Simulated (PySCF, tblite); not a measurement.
# C6H4F2: protonation, part 3 of 4

tblite 0.8.0 and PySCF 2.14.0. Atoms count from 0.

## (17) Harmonic vibrations (C₆H₅F₂+, FC1=CC=CCC1=[F+]): PBE0-D3(BJ)/def2-SVP

What the job is given:

```
{"job": {"xc": "PBE0", "basis": "def2-SVP", "d3": "d3bj", "grid": 2, "kind": "hessian"}, "charge": 1, "multiplicity": 1}
F      1.790456    -1.798141     0.863048
C      0.949180    -0.918442     0.450024
C     -0.474335    -1.164077     0.676282
C     -1.406899    -0.140044     0.189805
C     -0.947641     0.982238    -0.438220
C      0.445292     1.157802    -0.622818
C      1.391419     0.229119    -0.189110
F      2.667116     0.425165    -0.376488
H     -0.737816    -2.160197     0.253705
H     -2.476438    -0.305469     0.348743
H     -1.634663     1.748763    -0.801879
H      0.824978     2.054528    -1.126014
H     -0.634810    -1.342392     1.764158
```

What it wrote:

```text
coarse grid: 11792 points
cycle   1  E = -430.0833247494  dE =  1.713e+00  |g| = 6.704e-01  |ddm| = 4.149e+00
cycle   2  E = -429.9158928946  dE =  1.674e-01  |g| = 1.146e+00  |ddm| = 1.715e+00
cycle   3  E = -430.1730538971  dE = -2.572e-01  |g| = 9.186e-02  |ddm| = 1.119e+00
cycle   4  E = -430.1737824196  dE = -7.285e-04  |g| = 7.772e-02  |ddm| = 1.832e-01
cycle   5  E = -430.1753212813  dE = -1.539e-03  |g| = 1.303e-02  |ddm| = 9.161e-02
cycle   6  E = -430.1753505959  dE = -2.931e-05  |g| = 5.567e-03  |ddm| = 1.857e-02
cycle   7  E = -430.1753584884  dE = -7.892e-06  |g| = 8.707e-04  |ddm| = 6.501e-03
final grid: 117320 points
cycle   8  E = -430.2344872920  dE = -2.404e-05  |g| = 6.266e-03  |ddm| = 2.824e-02
cycle   9  E = -430.2344786284  dE =  8.664e-06  |g| = 9.174e-03  |ddm| = 1.463e-02
cycle  10  E = -430.2344964101  dE = -1.778e-05  |g| = 1.199e-03  |ddm| = 9.885e-03
cycle  11  E = -430.2344967174  dE = -3.072e-07  |g| = 3.180e-04  |ddm| = 1.619e-03
cycle  12  E = -430.2344967409  dE = -2.350e-08  |g| = 1.190e-04  |ddm| = 4.632e-04
cycle  13  E = -430.2344967446  dE = -3.684e-09  |g| = 2.161e-05  |ddm| = 1.385e-04
cycle  14  E = -430.2344967446  dE = -7.606e-11  |g| = 1.147e-05  |ddm| = 3.307e-05
cycle  15  E = -430.2344967447  dE = -3.240e-11  |g| = 1.816e-06  |ddm| = 1.458e-05
converged SCF energy = -430.2344967447

mode    cm-1
  1     142.8
  2     217.0
  3     288.3
  4     325.7
  5     425.7
  6     436.8
  7     549.9
  8     561.8
  9     584.1
 10     722.4
 11     772.8
 12     860.5
 13     864.2
 14     978.2
 15     998.9
 16    1034.6
 17    1093.3
 18    1127.9
 19    1176.1
 20    1213.6
 21    1251.5
 22    1326.5
 23    1332.7
 24    1454.1
 25    1501.3
 26    1537.2
 27    1655.6
 28    1700.4
 29    2997.9
 30    3023.8
 31    3214.1
 32    3232.0
 33    3249.8
ZPE 250.327  H(298)-E 269.893  G(298)-E 169.698 kJ/mol  S 336.05 J/(mol K)
```

It took 6.4 min on 1 thread of Arm Neoverse V2, shared host; peak memory 2 GiB.

Zero-point energy 250.33 kJ/mol (xTB gave 236.31).

## (18) Single point (C6H5F2+, FC1=CC=CCC1=[F+]): wB97X-D3(BJ)/def2-TZVP

Geometry: PBE0-D3(BJ)/def2-SVP.

The job, as its differences from that of step 17:

```diff
@@ -1,2 +1,2 @@
-{"job": {"xc": "PBE0", "basis": "def2-SVP", "d3": "d3bj", "grid": 2, "kind": "hessian"}, "charge": 1, "multiplicity": 1}
+{"job": {"kind": "sp", "xc": "wB97X", "basis": "def2-TZVP", "d3": "d3bj", "grid": 2}, "charge": 1, "multiplicity": 1}
 F      1.790456    -1.798141     0.863048
```

What it wrote:

```text
coarse grid: 11792 points
cycle   1  E = -431.1680437570  dE =  2.215e+00  |g| = 7.956e-01  |ddm| = 3.869e+00
cycle   2  E = -431.1695420721  dE = -1.498e-03  |g| = 9.247e-01  |ddm| = 1.094e+00
cycle   3  E = -431.3054683776  dE = -1.359e-01  |g| = 8.624e-02  |ddm| = 5.763e-01
cycle   4  E = -431.3067025383  dE = -1.234e-03  |g| = 2.885e-02  |ddm| = 1.014e-01
cycle   5  E = -431.3069163648  dE = -2.138e-04  |g| = 1.170e-02  |ddm| = 5.639e-02
cycle   6  E = -431.3069550965  dE = -3.873e-05  |g| = 3.018e-03  |ddm| = 1.342e-02
cycle   7  E = -431.3069644811  dE = -9.385e-06  |g| = 2.065e-03  |ddm| = 7.119e-03
final grid: 117320 points
cycle   8  E = -431.2937742484  dE = -6.729e-05  |g| = 7.282e-03  |ddm| = 4.574e-02
cycle   9  E = -431.2937738113  dE =  4.371e-07  |g| = 7.805e-03  |ddm| = 1.057e-02
cycle  10  E = -431.2937817646  dE = -7.953e-06  |g| = 5.926e-04  |ddm| = 4.830e-03
cycle  11  E = -431.2937819349  dE = -1.703e-07  |g| = 2.606e-04  |ddm| = 8.016e-04
cycle  12  E = -431.2937819928  dE = -5.787e-08  |g| = 1.268e-04  |ddm| = 4.361e-04
cycle  13  E = -431.2937820116  dE = -1.886e-08  |g| = 5.037e-05  |ddm| = 3.755e-04
cycle  14  E = -431.2937820139  dE = -2.270e-09  |g| = 2.233e-05  |ddm| = 1.136e-04
converged SCF energy = -431.2937820139
```

It took 22 s on 1 thread of Arm Neoverse V2, shared host; peak memory 1.1 GiB.

## (19) Single point (C₆H₅F₂+, FC1=CC=CCC1=[F+]): wB97X-D3(BJ)/def2-TZVP in water

Geometry: PBE0-D3(BJ)/def2-SVP.

The job, as its differences from that of step 18:

```diff
@@ -1,2 +1,2 @@
-{"job": {"kind": "sp", "xc": "wB97X", "basis": "def2-TZVP", "d3": "d3bj", "grid": 2}, "charge": 1, "multiplicity": 1}
+{"job": {"kind": "sp", "xc": "wB97X", "basis": "def2-TZVP", "d3": "d3bj", "grid": 2, "solvent": "water"}, "charge": 1, "multiplicity": 1}
 F      1.790456    -1.798141     0.863048
```

What it wrote:

```text
final grid: 117320 points
cycle   1  E = -431.3863369134  dE = -1.151e-03  |g| = 3.085e-02  |ddm| = 2.295e-01
cycle   2  E = -431.3864034585  dE = -6.655e-05  |g| = 3.123e-02  |ddm| = 9.322e-02
cycle   3  E = -431.3865470496  dE = -1.436e-04  |g| = 3.466e-03  |ddm| = 1.621e-02
cycle   4  E = -431.3865546300  dE = -7.580e-06  |g| = 1.836e-03  |ddm| = 1.829e-02
cycle   5  E = -431.3865562944  dE = -1.664e-06  |g| = 5.664e-04  |ddm| = 5.669e-03
cycle   6  E = -431.3865567363  dE = -4.419e-07  |g| = 3.382e-04  |ddm| = 1.776e-03
cycle   7  E = -431.3865568990  dE = -1.628e-07  |g| = 1.453e-04  |ddm| = 1.154e-03
cycle   8  E = -431.3865569173  dE = -1.820e-08  |g| = 4.416e-05  |ddm| = 3.737e-04
cycle   9  E = -431.3865569191  dE = -1.806e-09  |g| = 1.920e-05  |ddm| = 1.649e-04
converged SCF energy = -431.3865569191
```

Wall time 21 s (1 thread of Arm Neoverse V2, shared host); peak memory 1.5 GiB.

## (20) Geometry optimisation with GFN2-xTB

This step treats C6H5F2+, `F[C@@H]1C=CC=CC1=[F+]`.

What the job is given:

```
{"job": {"kind": "relax", "xc": "GFN2-xTB", "basis": "xTB"}, "charge": 1, "multiplicity": 1}
F      1.781600    -2.019800    -0.100500
C      0.862600    -1.023300    -0.070000
C     -0.464600    -1.318200     0.056400
C     -1.402200    -0.246200     0.078300
C     -0.958700     1.055200     0.059700
C      0.397300     1.334300    -0.061100
C      1.318500     0.295600    -0.113700
F      2.631200     0.536200    -0.205400
H     -0.788200    -2.361800     0.089800
H     -2.475800    -0.483100     0.178400
H     -1.678000     1.878600     0.077700
H      0.779300     2.351900    -0.094900
H      0.905000    -1.139900     1.023000
```

What it wrote:

```text
step      E/eV     max force
  0    -660.85333    4.707
  1    -661.30419    2.043
  2    -661.48953    1.335
  3    -661.68672    1.217
  4    -661.73681    0.932
  5    -661.78559    0.475
  6    -661.80529    0.477
  7    -661.82963    0.380
  8    -661.84243    0.342
  9    -661.85299    0.312
 10    -661.86537    0.329
 11    -661.87822    0.262
 12    -661.88575    0.190
 13    -661.88935    0.139
 14    -661.89136    0.121
 15    -661.89278    0.092
 16    -661.89364    0.065
 17    -661.89401    0.066
 18    -661.89427    0.048
 19    -661.89461    0.046
 20    -661.89498    0.050
 21    -661.89536    0.053
 22    -661.89576    0.061
 23    -661.89626    0.070
 24    -661.89677    0.059
 25    -661.89713    0.051
 26    -661.89733    0.043
 27    -661.89749    0.033
 28    -661.89768    0.034
 29    -661.89790    0.037
 30    -661.89808    0.033
 31    -661.89821    0.028
 32    -661.89828    0.023
 33    -661.89833    0.016
 34    -661.89836    0.013
 35    -661.89838    0.015
 36    -661.89843    0.024
 37    -661.89848    0.026
 38    -661.89852    0.017
 39    -661.89854    0.006
```

Step by step: (not every step is listed)

| step | energy from step 0 (eV) | largest force (eV/Å) |
| --- | --- | --- |
| 0 | 0.0000 | 4.7075 |
| 1 | -0.4509 | 2.0431 |
| 2 | -0.6362 | 1.3353 |
| 3 | -0.8334 | 1.2166 |
| 4 | -0.8835 | 0.9324 |
| 5 | -0.9323 | 0.4755 |
| 6 | -0.9520 | 0.4766 |
| 7 | -0.9763 | 0.3805 |
| 8 | -0.9891 | 0.3424 |
| 10 | -1.0120 | 0.3291 |
| 12 | -1.0324 | 0.1901 |
| 14 | -1.0380 | 0.1212 |
| 16 | -1.0403 | 0.0652 |
| 18 | -1.0409 | 0.0483 |
| 20 | -1.0417 | 0.0497 |
| 22 | -1.0424 | 0.0611 |
| 24 | -1.0434 | 0.0590 |
| 26 | -1.0440 | 0.0427 |
| 28 | -1.0444 | 0.0336 |
| 30 | -1.0448 | 0.0328 |
| 32 | -1.0449 | 0.0231 |
| 34 | -1.0450 | 0.0125 |
| 35 | -1.0450 | 0.0149 |
| 36 | -1.0451 | 0.0239 |
| 37 | -1.0451 | 0.0256 |
| 38 | -1.0452 | 0.0166 |
| 39 | -1.0452 | 0.0065 |

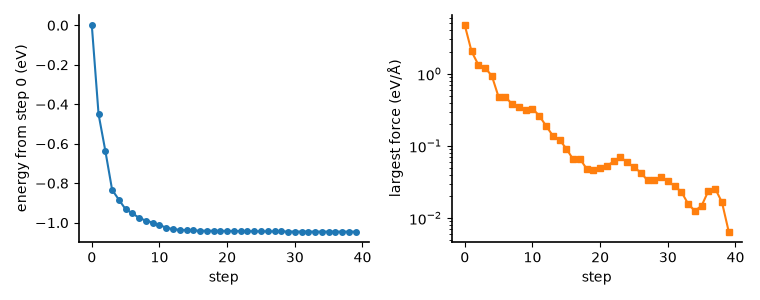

Energy and force, step by step.

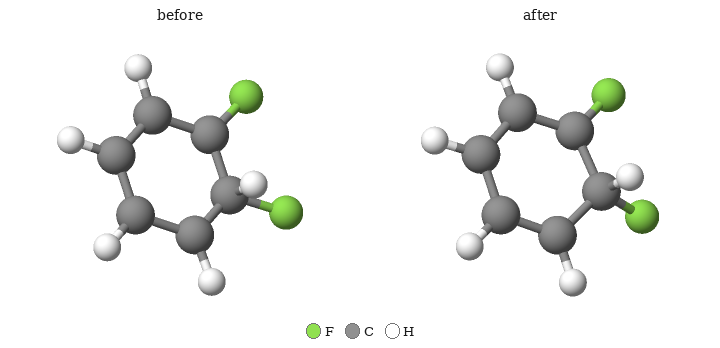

Before and after, at one scale.

Distances of close pairs at the start and the end, largest changes first:

| bond | before (Å) | after (Å) | change (Å) |
| --- | --- | --- | --- |
| C1–C2 | 1.365 | 1.476 | +0.110 |
| C1–C6 | 1.396 | 1.487 | +0.091 |
| C2–C3 | 1.424 | 1.363 | -0.061 |
| C6–F7 | 1.338 | 1.297 | -0.041 |
| C3–C4 | 1.375 | 1.408 | +0.033 |
| C1–H12 | 1.100 | 1.132 | +0.032 |
| C3–H9 | 1.104 | 1.081 | -0.023 |
| C5–C6 | 1.389 | 1.377 | -0.012 |

The next job starts from the end point, and lists it.

## (21) Harmonic vibrations with GFN2-xTB

What the job is given:

```
{"job": {"kind": "ir", "xc": "GFN2-xTB", "basis": "xTB"}, "charge": 1, "multiplicity": 1}
F      1.697576    -2.010350    -0.401441
C      0.915394    -1.072221     0.166374
C     -0.536410    -1.322813     0.083941
C     -1.412806    -0.279281     0.102058
C     -0.945104     1.047002     0.038680
C      0.411125     1.354308    -0.034343
C      1.337073     0.335099    -0.065431
F      2.602778     0.568741    -0.222312
H     -0.855644    -2.356133     0.038043
H     -2.477460    -0.464208     0.093679
H     -1.664994     1.854002    -0.011202
H      0.745962     2.376410    -0.151013
H      1.090411    -1.171187     1.280667
```

What it wrote:

```text
mode    cm-1     km/mol
  1     119.9      0.36
  2     219.5      2.76
  3     244.5      4.61
  4     379.4      4.86
  5     404.3      0.85
  6     431.5      5.97
  7     488.2     20.04
  8     530.3      4.63
  9     647.4     18.02
 10     737.2     54.32
 11     769.7     43.62
 12     804.4     14.51
 13     876.4     23.24
 14     916.8     22.56
 15     935.7     23.15
 16     942.7      5.04
 17    1035.9      0.70
 18    1078.5     27.98
 19    1100.0     24.34
 20    1152.9     17.51
 21    1157.7      7.49
 22    1169.5     29.48
 23    1246.6     22.89
 24    1322.5     51.56
 25    1341.0     11.47
 26    1448.5    363.50
 27    1481.3     38.44
 28    1570.6    135.22
 29    2557.3     76.87
 30    3070.5     20.18
 31    3071.6     29.08
 32    3084.0     43.56
 33    3095.4     31.35
ZPE 235.854  H(298)-E 255.922  G(298)-E 154.827 kJ/mol  S 339.08 J/(mol K)
```

Which atoms move in the most intense modes:

| cm⁻¹ | km/mol | atoms |
| --- | --- | --- |
| 737 | 54.3 | H8 16 %, C2 16 %, F0 13 %, C5 11 % |
| 770 | 43.6 | C1 21 %, C2 13 %, H9 11 % |
| 1322 | 51.6 | C6 54 %, C1 15 %, F7 11 % |
| 1448 | 363.5 | C5 25 %, C3 25 %, C6 17 %, C4 14 % |
| 1481 | 38.4 | C4 41 %, C6 18 %, C5 11 % |
| 1571 | 135.2 | C3 27 %, C2 23 %, C5 21 %, C6 18 % |
| 2557 | 76.9 | H12 94 % |
| 3084 | 43.6 | H11 78 %, H10 10 % |

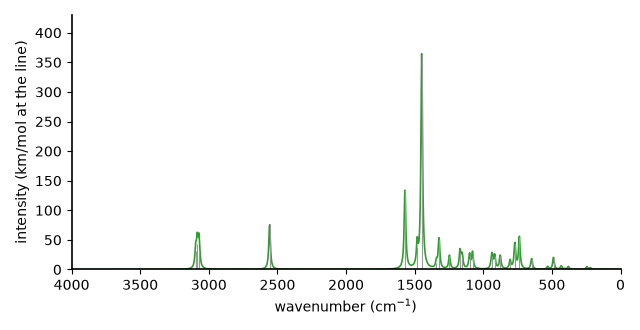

The infrared spectrum from these modes, unscaled. Lines are broadened to a width of 14 cm⁻¹ (Lorentzian).

## (22) Relaxing the molecule at PBE0-D3(BJ)/def2-SVP

This step treats C₆H₅F₂+, `F[C@@H]1C=CC=CC1=[F+]`.

The job, as its differences from that of step 21:

```diff
@@ -1,2 +1,2 @@
-{"job": {"kind": "ir", "xc": "GFN2-xTB", "basis": "xTB"}, "charge": 1, "multiplicity": 1}
+{"job": {"xc": "PBE0", "basis": "def2-SVP", "d3": "d3bj", "grid": 1, "kind": "geom"}, "charge": 1, "multiplicity": 1}
 F      1.697576    -2.010350    -0.401441
```

What it wrote:

```text
step   0  E = -430.21588097  max force = 0.016485
step   1  E = -430.21640466  max force = 0.005321
step   2  E = -430.21762936  max force = 0.002849
step   3  E = -430.21764931  max force = 0.007166
step   4  E = -430.21793107  max force = 0.001786
step   5  E = -430.21796731  max force = 0.000446
step   6  E = -430.21797564  max force = 0.000672
step   7  E = -430.21798514  max force = 0.001075
step   8  E = -430.21797517  max force = 0.001694
step   9  E = -430.21800485  max force = 0.001518
step  10  E = -430.21806179  max force = 0.001255
step  11  E = -430.21807076  max force = 0.000776
step  12  E = -430.21807151  max force = 0.000219
optimisation converged
```

It took 89 s on 1 thread of Arm Neoverse V2, shared host; peak memory 0.61 GiB.

The steps of the relaxation:

| step | energy from step 0 (eV) | largest force component (eV/Å) |
| --- | --- | --- |
| 0 | 0.0000 | 0.8477 |
| 1 | -0.0143 | 0.2736 |
| 2 | -0.0476 | 0.1465 |
| 3 | -0.0481 | 0.3685 |
| 4 | -0.0558 | 0.0918 |
| 5 | -0.0568 | 0.0229 |
| 6 | -0.0570 | 0.0346 |
| 7 | -0.0573 | 0.0553 |
| 8 | -0.0570 | 0.0871 |
| 9 | -0.0578 | 0.0781 |
| 10 | -0.0593 | 0.0645 |
| 11 | -0.0596 | 0.0399 |
| 12 | -0.0596 | 0.0113 |

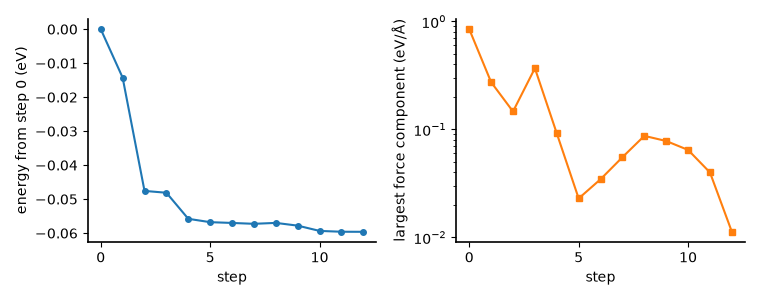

Energy and force, step by step.

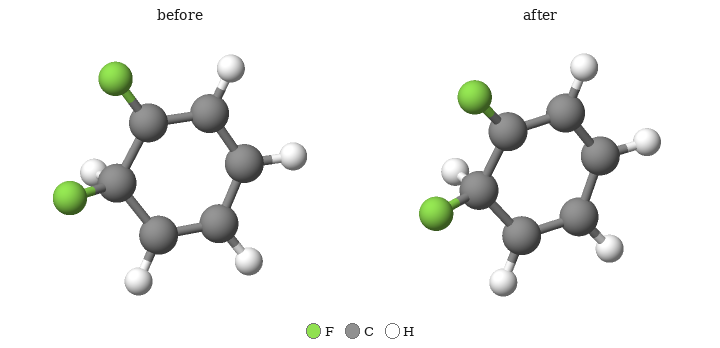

The geometry before (left) and after (right).

Distances of close pairs at the start and the end, largest changes first:

| bond | before (Å) | after (Å) | change (Å) |
| --- | --- | --- | --- |
| C6–F7 | 1.297 | 1.280 | -0.016 |
| C3–C4 | 1.408 | 1.421 | +0.014 |
| F0–C1 | 1.347 | 1.334 | -0.013 |
| C4–H10 | 1.083 | 1.095 | +0.012 |
| C2–H8 | 1.082 | 1.095 | +0.012 |
| C3–H9 | 1.081 | 1.092 | +0.011 |
| C5–H11 | 1.082 | 1.092 | +0.011 |
| C1–C6 | 1.487 | 1.482 | -0.006 |

The final coordinates are the input of the step that follows.

| at the end point | value |
| --- | --- |
| point group (found at 0.08 Å tolerance) | C1 |
| rotational constants (GHz, main isotopes) | 3.133, 2.226, 1.325 |

## (23) Harmonic vibrations (C₆H₅F₂+, F[C@@H]1C=CC=CC1=[F+]): PBE0-D3(BJ)/def2-SVP

What the job is given:

```
{"job": {"xc": "PBE0", "basis": "def2-SVP", "d3": "d3bj", "grid": 2, "kind": "hessian"}, "charge": 1, "multiplicity": 1}
F      1.418111    -2.168107    -0.567973
C      0.816988    -1.150681     0.051217
C     -0.643244    -1.264757     0.231802
C     -1.399606    -0.139571     0.370752
C     -0.803079     1.134297     0.167287
C      0.538879     1.314271    -0.176935
C      1.314523     0.187112    -0.346235
F      2.526676     0.246850    -0.753541
H     -1.050393    -2.274939     0.342951
H     -2.467150    -0.206348     0.589095
H     -1.433797     2.024792     0.258469
H      0.957089     2.302005    -0.384377
H      1.133565    -1.133523     1.141342
```

What it wrote:

```text
coarse grid: 11792 points
cycle   1  E = -430.0583789103  dE =  1.687e+00  |g| = 7.057e-01  |ddm| = 4.212e+00
cycle   2  E = -429.9053876737  dE =  1.530e-01  |g| = 1.159e+00  |ddm| = 2.323e+00
cycle   3  E = -430.1576050662  dE = -2.522e-01  |g| = 7.162e-02  |ddm| = 1.522e+00
cycle   4  E = -430.1578995350  dE = -2.945e-04  |g| = 6.225e-02  |ddm| = 1.341e-01
cycle   5  E = -430.1589530652  dE = -1.054e-03  |g| = 1.072e-02  |ddm| = 7.288e-02
cycle   6  E = -430.1589721875  dE = -1.912e-05  |g| = 5.178e-03  |ddm| = 1.760e-02
cycle   7  E = -430.1589784701  dE = -6.283e-06  |g| = 6.498e-04  |ddm| = 5.480e-03
final grid: 117320 points
cycle   8  E = -430.2179978166  dE = -2.635e-05  |g| = 5.763e-03  |ddm| = 2.559e-02
cycle   9  E = -430.2179932335  dE =  4.583e-06  |g| = 7.786e-03  |ddm| = 1.759e-02
cycle  10  E = -430.2180058819  dE = -1.265e-05  |g| = 1.171e-03  |ddm| = 1.144e-02
cycle  11  E = -430.2180061383  dE = -2.565e-07  |g| = 2.072e-04  |ddm| = 1.475e-03
cycle  12  E = -430.2180061450  dE = -6.637e-09  |g| = 1.148e-04  |ddm| = 3.952e-04
cycle  13  E = -430.2180061481  dE = -3.166e-09  |g| = 2.423e-05  |ddm| = 1.323e-04
cycle  14  E = -430.2180061483  dE = -1.298e-10  |g| = 1.085e-05  |ddm| = 3.890e-05
cycle  15  E = -430.2180061483  dE = -2.456e-11  |g| = 1.555e-06  |ddm| = 1.378e-05
converged SCF energy = -430.2180061483

mode    cm-1
  1     142.6
  2     241.2
  3     273.0
  4     406.9
  5     432.4
  6     472.3
  7     523.6
  8     560.2
  9     690.2
 10     739.4
 11     806.4
 12     852.6
 13     916.4
 14     990.6
 15    1029.0
 16    1040.6
 17    1061.8
 18    1136.9
 19    1180.7
 20    1221.6
 21    1235.9
 22    1296.1
 23    1352.0
 24    1448.8
 25    1476.8
 26    1567.4
 27    1589.0
 28    1696.1
 29    2799.3
 30    3221.6
 31    3228.5
 32    3242.8
 33    3249.6
ZPE 251.949  H(298)-E 270.992  G(298)-E 171.767 kJ/mol  S 332.80 J/(mol K)
```

Run time: 6.2 min. Hardware: 1 thread of Arm Neoverse V2, shared host; peak memory 2 GiB.

Zero-point energy 251.95 kJ/mol (xTB gave 235.85).

## (24) Single point (C6H5F2+, F[C@@H]1C=CC=CC1=[F+]): wB97X-D3(BJ)/def2-TZVP

Geometry: PBE0-D3(BJ)/def2-SVP.

The job, as its differences from that of step 23:

```diff
@@ -1,2 +1,2 @@
-{"job": {"xc": "PBE0", "basis": "def2-SVP", "d3": "d3bj", "grid": 2, "kind": "hessian"}, "charge": 1, "multiplicity": 1}
+{"job": {"kind": "sp", "xc": "wB97X", "basis": "def2-TZVP", "d3": "d3bj", "grid": 2}, "charge": 1, "multiplicity": 1}
 F      1.418111    -2.168107    -0.567973
```

What it wrote:

```text
coarse grid: 11792 points
cycle   1  E = -431.1400989562  dE =  2.183e+00  |g| = 8.401e-01  |ddm| = 3.898e+00
cycle   2  E = -431.1421938614  dE = -2.095e-03  |g| = 9.744e-01  |ddm| = 2.011e+00
cycle   3  E = -431.2920547016  dE = -1.499e-01  |g| = 8.946e-02  |ddm| = 1.349e+00
cycle   4  E = -431.2933312634  dE = -1.277e-03  |g| = 3.355e-02  |ddm| = 1.605e-01
cycle   5  E = -431.2935723275  dE = -2.411e-04  |g| = 1.067e-02  |ddm| = 6.710e-02
cycle   6  E = -431.2936007642  dE = -2.844e-05  |g| = 3.177e-03  |ddm| = 1.948e-02
cycle   7  E = -431.2936059284  dE = -5.164e-06  |g| = 1.569e-03  |ddm| = 7.699e-03
final grid: 117320 points
cycle   8  E = -431.2802736813  dE = -6.992e-05  |g| = 7.392e-03  |ddm| = 4.706e-02
cycle   9  E = -431.2802731709  dE =  5.103e-07  |g| = 7.787e-03  |ddm| = 2.027e-02
cycle  10  E = -431.2802808985  dE = -7.728e-06  |g| = 6.017e-04  |ddm| = 1.043e-02
cycle  11  E = -431.2802810087  dE = -1.101e-07  |g| = 2.210e-04  |ddm| = 8.947e-04
cycle  12  E = -431.2802810364  dE = -2.769e-08  |g| = 7.430e-05  |ddm| = 6.247e-04
cycle  13  E = -431.2802810435  dE = -7.117e-09  |g| = 3.948e-05  |ddm| = 3.847e-04
converged SCF energy = -431.2802810435
```

Run time: 17 s. Hardware: 1 thread of Arm Neoverse V2, shared host; peak memory 1.1 GiB.

## (25) Single point (C₆H₅F₂+, F[C@@H]1C=CC=CC1=[F+]): wB97X-D3(BJ)/def2-TZVP in water

Geometry: PBE0-D3(BJ)/def2-SVP.

The job, as its differences from that of step 24:

```diff
@@ -1,2 +1,2 @@
-{"job": {"kind": "sp", "xc": "wB97X", "basis": "def2-TZVP", "d3": "d3bj", "grid": 2}, "charge": 1, "multiplicity": 1}
+{"job": {"kind": "sp", "xc": "wB97X", "basis": "def2-TZVP", "d3": "d3bj", "grid": 2, "solvent": "water"}, "charge": 1, "multiplicity": 1}
 F      1.418111    -2.168107    -0.567973
```

What it wrote:

```text
final grid: 117320 points
cycle   1  E = -431.3733517941  dE = -1.108e-03  |g| = 3.100e-02  |ddm| = 5.223e-01
cycle   2  E = -431.3733991931  dE = -4.740e-05  |g| = 3.234e-02  |ddm| = 7.957e-02
cycle   3  E = -431.3735460687  dE = -1.469e-04  |g| = 3.040e-03  |ddm| = 3.486e-02
cycle   4  E = -431.3735510703  dE = -5.002e-06  |g| = 1.263e-03  |ddm| = 1.392e-02
cycle   5  E = -431.3735519328  dE = -8.624e-07  |g| = 5.272e-04  |ddm| = 5.466e-03
cycle   6  E = -431.3735521336  dE = -2.008e-07  |g| = 2.585e-04  |ddm| = 2.264e-03
cycle   7  E = -431.3735522265  dE = -9.292e-08  |g| = 1.095e-04  |ddm| = 2.176e-03
cycle   8  E = -431.3735522420  dE = -1.545e-08  |g| = 3.865e-05  |ddm| = 6.114e-04
cycle   9  E = -431.3735522433  dE = -1.320e-09  |g| = 1.899e-05  |ddm| = 2.232e-04
converged SCF energy = -431.3735522433
```

Run time: 18 s. Hardware: 1 thread of Arm Neoverse V2, shared host; peak memory 1.4 GiB.

[end of part 3 of 4]
